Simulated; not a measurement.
**Molecular dynamics of GeH$_{3}$ClF$_{2}$ (part 1 of 4)**

The run: molecular dynamics of GeH$_{3}$ClF$_{2}$. Method and program: RHF/def2-SVP.

It belongs to a series of runs on one base structure; here: dynamics from the highest image of the converged band. Figures and captions count atoms from 1; the log counts them from 0 in places.

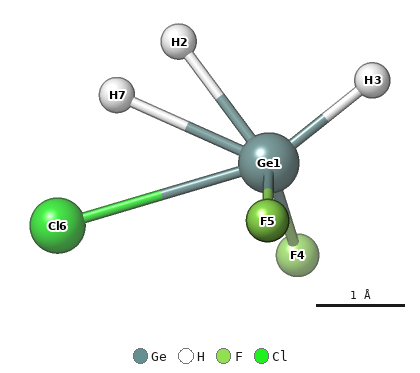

*The input geometry (ball-and-stick view, seen at a tilt; atoms are numbered from 1 in the order of the input). Sticks mark near contacts.*

Bond lengths as drawn: Cl–Ge 2.53 Å, F–Ge 1.70 Å and Ge–H 1.52 to 1.93 Å.

Input
```yaml
crystal:
  periodic: [false, false, false]
  atoms:
    - { symbol: Ge, position_ang: [-0.171925, 2.0e-06, -0.003348] }
    - { symbol: H, position_ang: [-0.009551, 1.0e-06, 1.751483] }
    - { symbol: H, position_ang: [1.343164, 0.0, -0.092905] }
    - { symbol: F, position_ang: [-0.628891, 1.449227, -0.760025] }
    - { symbol: F, position_ang: [-0.62889, -1.449229, -0.760028] }
    - { symbol: Cl, position_ang: [-2.451191, 0.0, 1.098574] }
    - { symbol: H, position_ang: [-0.945416, 0.0, 1.768251] }
basis:
  gaussian: { orbitals: def2-SVP }
hamiltonian:
  xc: hf
md:
  timestep: 0.5
  n_steps: 200
  ensemble: nve
  temperature: 100.0
  initial_velocities: maxwell_boltzmann
  seed: 2978
```

Hardware: 1 thread of Arm Neoverse V1, 24 GiB of memory available, shared host.

Run as:
```bash
dft run input.yaml --threads 1 --pin off --max-ram 2048MiB --backend cpu --events-out ev --progress --plain --runs-dir out
```

The program's output
```
Engine: dft, aarch64-unknown-linux-gnu
Functional definition: HF
  exchange = exact_x
  correlation = 0
951 factors; integrals over basis functions are off by at most 4.5e-4 eV
mean field evaluation 1: about -74416.9115 eV, gradient 3.8e1 eV
mean field evaluation 2: about -74416.9530 eV, gradient 3.9e1 eV
mean field evaluation 4: about -74420.0129 eV, gradient 2.2e0 eV
mean field evaluation 8: about -74420.0376 eV, gradient 2.3e-4 eV
mean field -74420.03759873 eV, -2734.8859380400 hartree, gradient 1.6e-5 eV, S^2 0.000000; 0 other end points of the search recorded, 0 dependent functions left out
the calculation of the forces begins
reference -74420.03759873 eV, -2734.8859380400 hartree; 35, 35 occupied and 58, 58 virtual orbitals, 951 factors
md step     0: t =     0.00 fs  T =   100.0 K  F+E_penalty+E_count = -74420.03759873 eV  E_kin = 0.064630 eV  conserved = -74419.97296873 eV  (37 SCF iters)
these checks for a lower state are left out or cut short: starts, cluster_reference, orbital_swaps, neighbouring_geometries, increment
951 factors; integrals over basis functions are off by at most 4.2e-4 eV
mean field evaluation 16: about -74420.0370 eV, gradient 3.0e-4 eV
mean field -74420.03701939 eV, -2734.8859167498 hartree, gradient 4.6e-5 eV, S^2 0.000000; 0 other end points of the search recorded, 0 dependent functions left out
the calculation of the forces begins
reference -74420.03701939 eV, -2734.8859167498 hartree; 35, 35 occupied and 58, 58 virtual orbitals, 951 factors
md step     1: t =     0.50 fs  T =    99.1 K  F+E_penalty+E_count = -74420.03701939 eV  E_kin = 0.064052 eV  conserved = -74419.97296719 eV  (37 SCF iters)
[... from here on the SCF iterations and repeated set-up lines of each step are left out, up to the last step ...]
md step     2: t =     1.00 fs  T =    96.2 K  F+E_penalty+E_count = -74420.03513479 eV  E_kin = 0.062180 eV  conserved = -74419.97295514 eV  (37 SCF iters)
md step     3: t =     1.50 fs  T =    91.6 K  F+E_penalty+E_count = -74420.03214480 eV  E_kin = 0.059211 eV  conserved = -74419.97293339 eV  (37 SCF iters)
md step     4: t =     2.00 fs  T =    85.9 K  F+E_penalty+E_count = -74420.02839685 eV  E_kin = 0.055492 eV  conserved = -74419.97290520 eV  (37 SCF iters)
md step     5: t =     2.50 fs  T =    79.6 K  F+E_penalty+E_count = -74420.02433799 eV  E_kin = 0.051463 eV  conserved = -74419.97287506 eV  (27 SCF iters)
md step     6: t =     3.00 fs  T =    73.6 K  F+E_penalty+E_count = -74420.02044337 eV  E_kin = 0.047595 eV  conserved = -74419.97284842 eV  (28 SCF iters)
md step     7: t =     3.50 fs  T =    68.5 K  F+E_penalty+E_count = -74420.01713297 eV  E_kin = 0.044303 eV  conserved = -74419.97282978 eV  (28 SCF iters)
md step     8: t =     4.00 fs  T =    64.8 K  F+E_penalty+E_count = -74420.01470093 eV  E_kin = 0.041879 eV  conserved = -74419.97282166 eV  (29 SCF iters)
md step     9: t =     4.50 fs  T =    62.6 K  F+E_penalty+E_count = -74420.01327800 eV  E_kin = 0.040455 eV  conserved = -74419.97282344 eV  (28 SCF iters)
md step    10: t =     5.00 fs  T =    61.9 K  F+E_penalty+E_count = -74420.01284170 eV  E_kin = 0.040010 eV  conserved = -74419.97283162 eV  (29 SCF iters)
md step    11: t =     5.50 fs  T =    62.6 K  F+E_penalty+E_count = -74420.01327065 eV  E_kin = 0.040430 eV  conserved = -74419.97284070 eV  (28 SCF iters)
md step    12: t =     6.00 fs  T =    64.3 K  F+E_penalty+E_count = -74420.01442813 eV  E_kin = 0.041583 eV  conserved = -74419.97284511 eV  (28 SCF iters)
md step    13: t =     6.50 fs  T =    67.2 K  F+E_penalty+E_count = -74420.01624977 eV  E_kin = 0.043410 eV  conserved = -74419.97284017 eV  (28 SCF iters)
md step    14: t =     7.00 fs  T =    71.2 K  F+E_penalty+E_count = -74420.01881632 eV  E_kin = 0.045993 eV  conserved = -74419.97282331 eV  (29 SCF iters)
md step    15: t =     7.50 fs  T =    76.8 K  F+E_penalty+E_count = -74420.02239744 eV  E_kin = 0.049604 eV  conserved = -74419.97279370 eV  (28 SCF iters)
md step    16: t =     8.00 fs  T =    84.7 K  F+E_penalty+E_count = -74420.02746457 eV  E_kin = 0.054712 eV  conserved = -74419.97275254 eV  (27 SCF iters)
md step    17: t =     8.50 fs  T =    95.9 K  F+E_penalty+E_count = -74420.03467294 eV  E_kin = 0.061970 eV  conserved = -74419.97270286 eV  (37 SCF iters)
md step    18: t =     9.00 fs  T =   111.7 K  F+E_penalty+E_count = -74420.04481423 eV  E_kin = 0.072164 eV  conserved = -74419.97264994 eV  (36 SCF iters)
md step    19: t =     9.50 fs  T =   133.3 K  F+E_penalty+E_count = -74420.05873583 eV  E_kin = 0.086134 eV  conserved = -74419.97260195 eV  (36 SCF iters)
md step    20: t =    10.00 fs  T =   161.9 K  F+E_penalty+E_count = -74420.07721762 eV  E_kin = 0.104647 eV  conserved = -74419.97257096 eV  (36 SCF iters)
md step    21: t =    10.50 fs  T =   198.4 K  F+E_penalty+E_count = -74420.10079672 eV  E_kin = 0.128224 eV  conserved = -74419.97257274 eV  (37 SCF iters)
md step    22: t =    11.00 fs  T =   242.8 K  F+E_penalty+E_count = -74420.12954803 eV  E_kin = 0.156925 eV  conserved = -74419.97262335 eV  (36 SCF iters)
md step    23: t =    11.50 fs  T =   294.2 K  F+E_penalty+E_count = -74420.16287803 eV  E_kin = 0.190149 eV  conserved = -74419.97272928 eV  (36 SCF iters)
md step    24: t =    12.00 fs  T =   350.6 K  F+E_penalty+E_count = -74420.19948009 eV  E_kin = 0.226609 eV  conserved = -74419.97287128 eV  (36 SCF iters)
md step    25: t =    12.50 fs  T =   409.6 K  F+E_penalty+E_count = -74420.23768786 eV  E_kin = 0.264699 eV  conserved = -74419.97298841 eV  (36 SCF iters)
md step    26: t =    13.00 fs  T =   469.5 K  F+E_penalty+E_count = -74420.27641444 eV  E_kin = 0.303426 eV  conserved = -74419.97298842 eV  (36 SCF iters)
md step    27: t =    13.50 fs  T =   531.7 K  F+E_penalty+E_count = -74420.31644288 eV  E_kin = 0.343628 eV  conserved = -74419.97281516 eV  (37 SCF iters)
md step    28: t =    14.00 fs  T =   601.1 K  F+E_penalty+E_count = -74420.36104868 eV  E_kin = 0.388502 eV  conserved = -74419.97254690 eV  (36 SCF iters)
md step    29: t =    14.50 fs  T =   684.2 K  F+E_penalty+E_count = -74420.41462234 eV  E_kin = 0.442218 eV  conserved = -74419.97240473 eV  (36 SCF iters)
md step    30: t =    15.00 fs  T =   784.2 K  F+E_penalty+E_count = -74420.47938499 eV  E_kin = 0.506817 eV  conserved = -74419.97256751 eV  (36 SCF iters)
md step    31: t =    15.50 fs  T =   897.3 K  F+E_penalty+E_count = -74420.55287290 eV  E_kin = 0.579906 eV  conserved = -74419.97296679 eV  (36 SCF iters)
md step    32: t =    16.00 fs  T =  1014.5 K  F+E_penalty+E_count = -74420.62902034 eV  E_kin = 0.655687 eV  conserved = -74419.97333368 eV  (36 SCF iters)
md step    33: t =    16.50 fs  T =  1127.5 K  F+E_penalty+E_count = -74420.70214935 eV  E_kin = 0.728700 eV  conserved = -74419.97344923 eV  (36 SCF iters)
md step    34: t =    17.00 fs  T =  1233.2 K  F+E_penalty+E_count = -74420.77032331 eV  E_kin = 0.797028 eV  conserved = -74419.97329535 eV  (36 SCF iters)
md step    35: t =    17.50 fs  T =  1334.9 K  F+E_penalty+E_count = -74420.83574706 eV  E_kin = 0.862734 eV  conserved = -74419.97301268 eV  (36 SCF iters)
md step    36: t =    18.00 fs  T =  1438.8 K  F+E_penalty+E_count = -74420.90270643 eV  E_kin = 0.929926 eV  conserved = -74419.97278006 eV  (36 SCF iters)
md step    37: t =    18.50 fs  T =  1550.5 K  F+E_penalty+E_count = -74420.97479101 eV  E_kin = 1.002059 eV  conserved = -74419.97273244 eV  (36 SCF iters)
md step    38: t =    19.00 fs  T =  1670.8 K  F+E_penalty+E_count = -74421.05274833 eV  E_kin = 1.079827 eV  conserved = -74419.97292111 eV  (37 SCF iters)
md step    39: t =    19.50 fs  T =  1795.5 K  F+E_penalty+E_count = -74421.13369311 eV  E_kin = 1.160406 eV  conserved = -74419.97328712 eV  (36 SCF iters)
md step    40: t =    20.00 fs  T =  1916.2 K  F+E_penalty+E_count = -74421.21210673 eV  E_kin = 1.238459 eV  conserved = -74419.97364733 eV  (36 SCF iters)
md step    41: t =    20.50 fs  T =  2025.4 K  F+E_penalty+E_count = -74421.28274578 eV  E_kin = 1.308999 eV  conserved = -74419.97374675 eV  (36 SCF iters)
md step    42: t =    21.00 fs  T =  2121.4 K  F+E_penalty+E_count = -74421.34448145 eV  E_kin = 1.371043 eV  conserved = -74419.97343796 eV  (36 SCF iters)
md step    43: t =    21.50 fs  T =  2211.6 K  F+E_penalty+E_count = -74421.40223964 eV  E_kin = 1.429326 eV  conserved = -74419.97291341 eV  (36 SCF iters)
md step    44: t =    22.00 fs  T =  2307.3 K  F+E_penalty+E_count = -74421.46388270 eV  E_kin = 1.491235 eV  conserved = -74419.97264799 eV  (36 SCF iters)
md step    45: t =    22.50 fs  T =  2414.3 K  F+E_penalty+E_count = -74421.53325989 eV  E_kin = 1.560347 eV  conserved = -74419.97291297 eV  (36 SCF iters)
md step    46: t =    23.00 fs  T =  2526.6 K  F+E_penalty+E_count = -74421.60636677 eV  E_kin = 1.632925 eV  conserved = -74419.97344170 eV  (36 SCF iters)
md step    47: t =    23.50 fs  T =  2632.5 K  F+E_penalty+E_count = -74421.67516523 eV  E_kin = 1.701410 eV  conserved = -74419.97375497 eV  (36 SCF iters)
md step    48: t =    24.00 fs  T =  2724.7 K  F+E_penalty+E_count = -74421.73463027 eV  E_kin = 1.760969 eV  conserved = -74419.97366081 eV  (36 SCF iters)
md step    49: t =    24.50 fs  T =  2804.7 K  F+E_penalty+E_count = -74421.78596171 eV  E_kin = 1.812677 eV  conserved = -74419.97328490 eV  (36 SCF iters)
md step    50: t =    25.00 fs  T =  2880.7 K  F+E_penalty+E_count = -74421.83472443 eV  E_kin = 1.861825 eV  conserved = -74419.97289940 eV  (36 SCF iters)
md step    51: t =    25.50 fs  T =  2961.6 K  F+E_penalty+E_count = -74421.88680154 eV  E_kin = 1.914095 eV  conserved = -74419.97270699 eV  (36 SCF iters)
md step    52: t =    26.00 fs  T =  3051.8 K  F+E_penalty+E_count = -74421.94514549 eV  E_kin = 1.972355 eV  conserved = -74419.97279031 eV  (36 SCF iters)
md step    53: t =    26.50 fs  T =  3149.1 K  F+E_penalty+E_count = -74422.00840084 eV  E_kin = 2.035292 eV  conserved = -74419.97310927 eV  (36 SCF iters)
md step    54: t =    27.00 fs  T =  3246.3 K  F+E_penalty+E_count = -74422.07157536 eV  E_kin = 2.098074 eV  conserved = -74419.97350156 eV  (36 SCF iters)
md step    55: t =    27.50 fs  T =  3334.3 K  F+E_penalty+E_count = -74422.12867951 eV  E_kin = 2.154965 eV  conserved = -74419.97371411 eV  (36 SCF iters)
md step    56: t =    28.00 fs  T =  3408.8 K  F+E_penalty+E_count = -74422.17665538 eV  E_kin = 2.203117 eV  conserved = -74419.97353874 eV  (36 SCF iters)
md step    57: t =    28.50 fs  T =  3474.1 K  F+E_penalty+E_count = -74422.21837945 eV  E_kin = 2.245341 eV  conserved = -74419.97303884 eV  (36 SCF iters)
md step    58: t =    29.00 fs  T =  3541.4 K  F+E_penalty+E_count = -74422.26142780 eV  E_kin = 2.288800 eV  conserved = -74419.97262733 eV  (35 SCF iters)
md step    59: t =    29.50 fs  T =  3619.4 K  F+E_penalty+E_count = -74422.31189234 eV  E_kin = 2.339186 eV  conserved = -74419.97270638 eV  (37 SCF iters)
md step    60: t =    30.00 fs  T =  3706.3 K  F+E_penalty+E_count = -74422.36859750 eV  E_kin = 2.395394 eV  conserved = -74419.97320314 eV  (36 SCF iters)
md step    61: t =    30.50 fs  T =  3791.6 K  F+E_penalty+E_count = -74422.42416321 eV  E_kin = 2.450511 eV  conserved = -74419.97365240 eV  (38 SCF iters)
md step    62: t =    31.00 fs  T =  3865.0 K  F+E_penalty+E_count = -74422.47167139 eV  E_kin = 2.497946 eV  conserved = -74419.97372548 eV  (37 SCF iters)
md step    63: t =    31.50 fs  T =  3924.3 K  F+E_penalty+E_count = -74422.50973623 eV  E_kin = 2.536282 eV  conserved = -74419.97345400 eV  (38 SCF iters)
md step    64: t =    32.00 fs  T =  3975.3 K  F+E_penalty+E_count = -74422.54232102 eV  E_kin = 2.569254 eV  conserved = -74419.97306677 eV  (38 SCF iters)
md step    65: t =    32.50 fs  T =  4026.7 K  F+E_penalty+E_count = -74422.57526845 eV  E_kin = 2.602452 eV  conserved = -74419.97281613 eV  (38 SCF iters)
md step    66: t =    33.00 fs  T =  4084.4 K  F+E_penalty+E_count = -74422.61258129 eV  E_kin = 2.639780 eV  conserved = -74419.97280173 eV  (38 SCF iters)
md step    67: t =    33.50 fs  T =  4148.8 K  F+E_penalty+E_count = -74422.65443360 eV  E_kin = 2.681376 eV  conserved = -74419.97305772 eV  (38 SCF iters)
md step    68: t =    34.00 fs  T =  4213.9 K  F+E_penalty+E_count = -74422.69692600 eV  E_kin = 2.723468 eV  conserved = -74419.97345772 eV  (38 SCF iters)
md step    69: t =    34.50 fs  T =  4270.7 K  F+E_penalty+E_count = -74422.73394210 eV  E_kin = 2.760159 eV  conserved = -74419.97378350 eV  (38 SCF iters)
md step    70: t =    35.00 fs  T =  4311.9 K  F+E_penalty+E_count = -74422.76059064 eV  E_kin = 2.786786 eV  conserved = -74419.97380477 eV  (37 SCF iters)
md step    71: t =    35.50 fs  T =  4337.6 K  F+E_penalty+E_count = -74422.77685467 eV  E_kin = 2.803422 eV  conserved = -74419.97343294 eV  (38 SCF iters)
md step    72: t =    36.00 fs  T =  4356.5 K  F+E_penalty+E_count = -74422.78857187 eV  E_kin = 2.815634 eV  conserved = -74419.97293807 eV  (39 SCF iters)
md step    73: t =    36.50 fs  T =  4379.4 K  F+E_penalty+E_count = -74422.80321128 eV  E_kin = 2.830426 eV  conserved = -74419.97278540 eV  (40 SCF iters)
md step    74: t =    37.00 fs  T =  4409.6 K  F+E_penalty+E_count = -74422.82307811 eV  E_kin = 2.849936 eV  conserved = -74419.97314186 eV  (39 SCF iters)
md step    75: t =    37.50 fs  T =  4439.5 K  F+E_penalty+E_count = -74422.84293559 eV  E_kin = 2.869263 eV  conserved = -74419.97367242 eV  (39 SCF iters)
md step    76: t =    38.00 fs  T =  4457.5 K  F+E_penalty+E_count = -74422.85481620 eV  E_kin = 2.880881 eV  conserved = -74419.97393474 eV  (39 SCF iters)
md step    77: t =    38.50 fs  T =  4457.3 K  F+E_penalty+E_count = -74422.85456539 eV  E_kin = 2.880766 eV  conserved = -74419.97379919 eV  (39 SCF iters)
md step    78: t =    39.00 fs  T =  4441.6 K  F+E_penalty+E_count = -74422.84406092 eV  E_kin = 2.870625 eV  conserved = -74419.97343552 eV  (35 SCF iters)
md step    79: t =    39.50 fs  T =  4418.6 K  F+E_penalty+E_count = -74422.82884456 eV  E_kin = 2.855750 eV  conserved = -74419.97309412 eV  (35 SCF iters)
md step    80: t =    40.00 fs  T =  4396.3 K  F+E_penalty+E_count = -74422.81427146 eV  E_kin = 2.841319 eV  conserved = -74419.97295284 eV  (36 SCF iters)
md step    81: t =    40.50 fs  T =  4378.1 K  F+E_penalty+E_count = -74422.80263119 eV  E_kin = 2.829556 eV  conserved = -74419.97307505 eV  (36 SCF iters)
md step    82: t =    41.00 fs  T =  4361.3 K  F+E_penalty+E_count = -74422.79209607 eV  E_kin = 2.818689 eV  conserved = -74419.97340701 eV  (35 SCF iters)
md step    83: t =    41.50 fs  T =  4338.3 K  F+E_penalty+E_count = -74422.77761660 eV  E_kin = 2.803838 eV  conserved = -74419.97377902 eV  (35 SCF iters)
md step    84: t =    42.00 fs  T =  4301.0 K  F+E_penalty+E_count = -74422.75367216 eV  E_kin = 2.779730 eV  conserved = -74419.97394210 eV  (35 SCF iters)
md step    85: t =    42.50 fs  T =  4246.3 K  F+E_penalty+E_count = -74422.71812093 eV  E_kin = 2.744411 eV  conserved = -74419.97370958 eV  (39 SCF iters)
md step    86: t =    43.00 fs  T =  4180.2 K  F+E_penalty+E_count = -74422.67484315 eV  E_kin = 2.701664 eV  conserved = -74419.97317910 eV  (38 SCF iters)
md step    87: t =    43.50 fs  T =  4114.5 K  F+E_penalty+E_count = -74422.63199728 eV  E_kin = 2.659222 eV  conserved = -74419.97277559 eV  (39 SCF iters)
md step    88: t =    44.00 fs  T =  4058.2 K  F+E_penalty+E_count = -74422.59568422 eV  E_kin = 2.622819 eV  conserved = -74419.97286538 eV  (38 SCF iters)
md step    89: t =    44.50 fs  T =  4009.5 K  F+E_penalty+E_count = -74422.56468055 eV  E_kin = 2.591353 eV  conserved = -74419.97332756 eV  (40 SCF iters)
md step    90: t =    45.00 fs  T =  3958.6 K  F+E_penalty+E_count = -74422.53216083 eV  E_kin = 2.558459 eV  conserved = -74419.97370214 eV  (38 SCF iters)
md step    91: t =    45.50 fs  T =  3897.1 K  F+E_penalty+E_count = -74422.49238680 eV  E_kin = 2.518697 eV  conserved = -74419.97369011 eV  (39 SCF iters)
md step    92: t =    46.00 fs  T =  3824.8 K  F+E_penalty+E_count = -74422.44533263 eV  E_kin = 2.471985 eV  conserved = -74419.97334717 eV  (38 SCF iters)
md step    93: t =    46.50 fs  T =  3749.4 K  F+E_penalty+E_count = -74422.39611958 eV  E_kin = 2.423210 eV  conserved = -74419.97290918 eV  (28 SCF iters)
md step    94: t =    47.00 fs  T =  3680.7 K  F+E_penalty+E_count = -74422.35144437 eV  E_kin = 2.378834 eV  conserved = -74419.97261056 eV  (28 SCF iters)
md step    95: t =    47.50 fs  T =  3625.9 K  F+E_penalty+E_count = -74422.31599971 eV  E_kin = 2.343434 eV  conserved = -74419.97256549 eV  (28 SCF iters)
md step    96: t =    48.00 fs  T =  3586.2 K  F+E_penalty+E_count = -74422.29053163 eV  E_kin = 2.317756 eV  conserved = -74419.97277535 eV  (28 SCF iters)
md step    97: t =    48.50 fs  T =  3556.7 K  F+E_penalty+E_count = -74422.27180486 eV  E_kin = 2.298680 eV  conserved = -74419.97312516 eV  (27 SCF iters)
md step    98: t =    49.00 fs  T =  3529.5 K  F+E_penalty+E_count = -74422.25450457 eV  E_kin = 2.281111 eV  conserved = -74419.97339399 eV  (27 SCF iters)
md step    99: t =    49.50 fs  T =  3499.0 K  F+E_penalty+E_count = -74422.23473838 eV  E_kin = 2.261396 eV  conserved = -74419.97334202 eV  (27 SCF iters)
md step   100: t =    50.00 fs  T =  3467.0 K  F+E_penalty+E_count = -74422.21361446 eV  E_kin = 2.240703 eV  conserved = -74419.97291133 eV  (26 SCF iters)
md step   101: t =    50.50 fs  T =  3443.3 K  F+E_penalty+E_count = -74422.19783150 eV  E_kin = 2.225433 eV  conserved = -74419.97239898 eV  (26 SCF iters)
md step   102: t =    51.00 fs  T =  3439.3 K  F+E_penalty+E_count = -74422.19508125 eV  E_kin = 2.222814 eV  conserved = -74419.97226757 eV  (28 SCF iters)
md step   103: t =    51.50 fs  T =  3457.6 K  F+E_penalty+E_count = -74422.20731587 eV  E_kin = 2.234671 eV  conserved = -74419.97264517 eV  (26 SCF iters)
md step   104: t =    52.00 fs  T =  3490.3 K  F+E_penalty+E_count = -74422.22892031 eV  E_kin = 2.255751 eV  conserved = -74419.97316919 eV  (36 SCF iters)
md step   105: t =    52.50 fs  T =  3525.5 K  F+E_penalty+E_count = -74422.25192119 eV  E_kin = 2.278509 eV  conserved = -74419.97341191 eV  (27 SCF iters)
md step   106: t =    53.00 fs  T =  3557.3 K  F+E_penalty+E_count = -74422.27236144 eV  E_kin = 2.299091 eV  conserved = -74419.97327063 eV  (27 SCF iters)
md step   107: t =    53.50 fs  T =  3588.4 K  F+E_penalty+E_count = -74422.29211848 eV  E_kin = 2.319189 eV  conserved = -74419.97292903 eV  (33 SCF iters)
md step   108: t =    54.00 fs  T =  3626.3 K  F+E_penalty+E_count = -74422.31630726 eV  E_kin = 2.343672 eV  conserved = -74419.97263541 eV  (34 SCF iters)
```

Timing: the run behind this (7 atoms in its input) took 7.4 min on one thread of Arm Neoverse V1. The machine was shared with other jobs. The program was a development build.
